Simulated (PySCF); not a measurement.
Run report: C₄H₆F₂O₂, NMR shielding calculation

C₄H₆F₂O₂, computed with GIAO HF/pcSseg-1 NMR shielding, non-relativistic, gas phase (PySCF 2.14.0).

Some settings of this run were made unusual or wrong on purpose. The geometry comes from this level: GFN2-xTB. Figures and captions count atoms from 1; the log counts them from 0 in places.

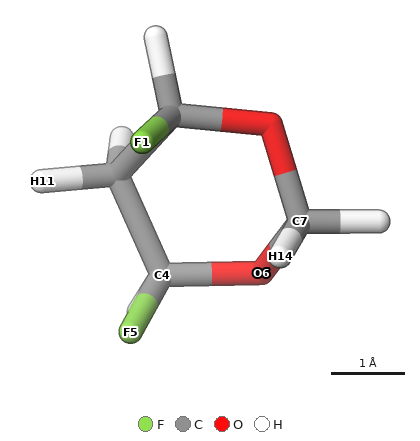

Fig. 1: The structure as given in the input (stick view, seen at a tilt; atoms are numbered from 1 in the order of the input).

## Input
```
{"job": {"kind": "nmr", "xc": "HF", "basis": "pcSseg-1", "pop": true, "scf": {"damp": 2.0, "conv": 1e-15, "max_cycle": 61}}, "charge": 0, "multiplicity": 1}
F      0.276383    -1.563266     1.275648
C      0.394874    -1.243268    -0.062317
C      1.203998     0.050799    -0.198225
C      0.314503     1.263783     0.094295
F      0.181450     1.406771     1.461243
O     -0.934369     1.168055    -0.485245
C     -1.580381    -0.040235    -0.169902
O     -0.859489    -1.155755    -0.631126
H      0.901574    -2.095145    -0.533904
H      1.574133     0.126411    -1.219644
H      2.038722     0.033902     0.501319
H      0.763331     2.198491    -0.266070
H     -2.530432    -0.037331    -0.704811
H     -1.744974    -0.113683     0.916574
```

The first line tells a small driver script what to run in PySCF; the rest is the geometry in Å.

Machine: 1 CPU thread, shared host.

Launched with:
```bash
OMP_NUM_THREADS=1 python <driver script> task.json out
```

## The program's output
```
damping 2.00 in the first 6 cycles
final grid: 122688 points
cycle   1  E = -503.2620174151  dE =  1.901e+00  |g| = 1.032e+00  |ddm| = 3.187e+00
cycle   2  E = -501.9307218610  dE =  1.331e+00  |g| = 2.701e+00  |ddm| = 1.411e+00
cycle   3  E = -488.5999609861  dE =  1.333e+01  |g| = 7.044e+00  |ddm| = 1.877e+01
cycle   4  E = -450.6910704898  dE =  3.791e+01  |g| = 1.462e+01  |ddm| = 2.152e+01
cycle   5  E = -226.6731618433  dE =  2.240e+02  |g| = 3.270e+01  |ddm| = 2.875e+01
cycle   6  E = -243.3281527536  dE = -1.665e+01  |g| = 2.410e+01  |ddm| = 3.727e+01
cycle   7  E = -374.1628231277  dE = -1.308e+02  |g| = 1.813e+01  |ddm| = 3.431e+01
cycle   8  E = -471.9099484925  dE = -9.775e+01  |g| = 8.481e+00  |ddm| = 5.698e+01
cycle   9  E = -420.8361473061  dE =  5.107e+01  |g| = 1.531e+01  |ddm| = 5.654e+01
cycle  10  E = -491.2904186768  dE = -7.045e+01  |g| = 6.355e+00  |ddm| = 1.647e+01
cycle  11  E = -502.6170015831  dE = -1.133e+01  |g| = 1.748e+00  |ddm| = 5.168e+00
cycle  12  E = -503.4218313857  dE = -8.048e-01  |g| = 4.952e-01  |ddm| = 2.212e+00
cycle  13  E = -503.4822040895  dE = -6.037e-02  |g| = 1.943e-01  |ddm| = 5.257e-01
cycle  14  E = -503.4925046374  dE = -1.030e-02  |g| = 5.937e-02  |ddm| = 1.878e-01
cycle  15  E = -503.4936777894  dE = -1.173e-03  |g| = 1.343e-02  |ddm| = 7.479e-02
cycle  16  E = -503.4937273031  dE = -4.951e-05  |g| = 6.206e-03  |ddm| = 1.309e-02
cycle  17  E = -503.4937400063  dE = -1.270e-05  |g| = 1.043e-03  |ddm| = 6.733e-03
cycle  18  E = -503.4937404579  dE = -4.516e-07  |g| = 2.958e-04  |ddm| = 1.372e-03
cycle  19  E = -503.4937405053  dE = -4.742e-08  |g| = 6.837e-05  |ddm| = 5.357e-04
cycle  20  E = -503.4937405079  dE = -2.570e-09  |g| = 2.067e-05  |ddm| = 1.421e-04
cycle  21  E = -503.4937405081  dE = -1.625e-10  |g| = 8.099e-06  |ddm| = 3.223e-05
cycle  22  E = -503.4937405081  dE = -2.274e-11  |g| = 2.295e-06  |ddm| = 1.119e-05
cycle  23  E = -503.4937405081  dE = -3.411e-12  |g| = 8.453e-07  |ddm| = 3.673e-06
cycle  24  E = -503.4937405081  dE =  1.137e-13  |g| = 2.787e-07  |ddm| = 1.013e-06
cycle  25  E = -503.4937405081  dE = -2.274e-13  |g| = 7.701e-08  |ddm| = 3.786e-07
cycle  26  E = -503.4937405081  dE = -5.684e-13  |g| = 2.754e-08  |ddm| = 9.103e-08
cycle  27  E = -503.4937405081  dE =  2.274e-12  |g| = 1.611e-08  |ddm| = 2.058e-08
cycle  28  E = -503.4937405081  dE = -1.819e-12  |g| = 1.170e-08  |ddm| = 9.650e-09
cycle  29  E = -503.4937405081  dE =  3.070e-12  |g| = 1.061e-08  |ddm| = 6.854e-09
cycle  30  E = -503.4937405081  dE = -3.183e-12  |g| = 8.630e-09  |ddm| = 4.064e-09
cycle  31  E = -503.4937405081  dE =  1.705e-12  |g| = 7.589e-09  |ddm| = 3.418e-09
cycle  32  E = -503.4937405081  dE = -5.684e-13  |g| = 7.788e-09  |ddm| = 4.939e-09
cycle  33  E = -503.4937405081  dE = -6.821e-13  |g| = 6.133e-09  |ddm| = 6.830e-09
cycle  34  E = -503.4937405081  dE =  1.137e-13  |g| = 5.468e-09  |ddm| = 1.238e-09
cycle  35  E = -503.4937405081  dE =  1.137e-13  |g| = 3.915e-09  |ddm| = 2.420e-09
cycle  36  E = -503.4937405081  dE = -1.592e-12  |g| = 3.151e-09  |ddm| = 1.375e-09
cycle  37  E = -503.4937405081  dE = -1.023e-12  |g| = 2.662e-09  |ddm| = 1.137e-09
cycle  38  E = -503.4937405081  dE =  2.274e-12  |g| = 2.307e-09  |ddm| = 9.748e-10
cycle  39  E = -503.4937405081  dE =  1.251e-12  |g| = 2.036e-09  |ddm| = 8.837e-10
cycle  40  E = -503.4937405081  dE = -1.137e-12  |g| = 1.850e-09  |ddm| = 7.531e-10
cycle  41  E = -503.4937405081  dE = -1.478e-12  |g| = 1.596e-09  |ddm| = 8.249e-10
cycle  42  E = -503.4937405081  dE =  2.274e-12  |g| = 1.273e-09  |ddm| = 5.575e-10
cycle  43  E = -503.4937405081  dE = -1.933e-12  |g| = 1.044e-09  |ddm| = 5.094e-10
cycle  44  E = -503.4937405081  dE =  7.958e-13  |g| = 9.076e-10  |ddm| = 3.955e-10
cycle  45  E = -503.4937405081  dE =  1.137e-13  |g| = 7.975e-10  |ddm| = 3.404e-10
cycle  46  E = -503.4937405081  dE = -2.274e-13  |g| = 6.980e-10  |ddm| = 2.962e-10
cycle  47  E = -503.4937405081  dE =  1.478e-12  |g| = 6.012e-10  |ddm| = 2.598e-10
cycle  48  E = -503.4937405081  dE = -5.684e-13  |g| = 5.113e-10  |ddm| = 2.275e-10
cycle  49  E = -503.4937405081  dE = -3.411e-13  |g| = 4.314e-10  |ddm| = 2.004e-10
cycle  50  E = -503.4937405081  dE =  7.958e-13  |g| = 3.709e-10  |ddm| = 1.647e-10
cycle  51  E = -503.4937405081  dE = -1.137e-13  |g| = 3.230e-10  |ddm| = 1.403e-10
cycle  52  E = -503.4937405081  dE =  3.411e-13  |g| = 2.800e-10  |ddm| = 1.187e-10
cycle  53  E = -503.4937405081  dE = -5.684e-13  |g| = 2.407e-10  |ddm| = 1.031e-10
cycle  54  E = -503.4937405081  dE = -1.137e-13  |g| = 2.061e-10  |ddm| = 8.951e-11
cycle  55  E = -503.4937405081  dE = -2.046e-12  |g| = 1.768e-10  |ddm| = 7.768e-11
cycle  56  E = -503.4937405081  dE =  0.000e+00  |g| = 1.526e-10  |ddm| = 6.700e-11
converged SCF energy = -503.4937405081

GIAO shielding tensors (ppm)
atom      isotropic    diamagn.    paramagn.     s11        s22        s33       span
  0 F      363.413     475.675    -112.263    265.581    398.498    426.159    160.578
  1 C       97.489     236.492    -139.003     79.522     91.264    121.681     42.159
  2 C      158.253     247.098     -88.846    144.635    160.559    169.564     24.929
  3 C       97.476     236.488    -139.012     79.522     91.245    121.661     42.139
  4 F      363.347     475.678    -112.331    265.454    398.487    426.099    160.645
  5 O      254.895     397.440    -142.545    195.638    228.767    340.281    144.643
  6 C      117.678     237.699    -120.021    100.155    115.962    136.918     36.763
  7 O      254.921     397.439    -142.518    195.650    228.810    340.302    144.652
  8 H       26.540      27.862      -1.322     23.146     24.647     31.826      8.680
  9 H       30.258      29.848       0.409     26.909     27.608     36.256      9.346
 10 H       30.005      29.235       0.770     27.203     27.386     35.427      8.223
 11 H       26.538      27.860      -1.322     23.144     24.645     31.825      8.681
 12 H       27.243      27.334      -0.091     22.181     26.055     33.494     11.313
 13 H       26.622      28.590      -1.968     23.483     25.931     30.451      6.969
```

## Outcome

```csv
quantity,value
outcome,converged
total energy,−503.493741 hartree
HOMO,−12.48 eV
LUMO,4.07 eV
dipole moment,2.44 D
"isotropic shielding, F",363.3 to 363.4 ppm
"isotropic shielding, C",97.5 to 158.3 ppm
"isotropic shielding, O",254.9 ppm
"isotropic shielding, H",26.5 to 30.3 ppm
wall time,16 s
peak memory,0.76 GiB
```

## What went wrong

Some settings of this run were drawn to be unusual or wrong. It converged; results that depend on the unusual settings are not reference values.

Hardware used: one thread of AMD EPYC 9R14. The machine was shared with other jobs.
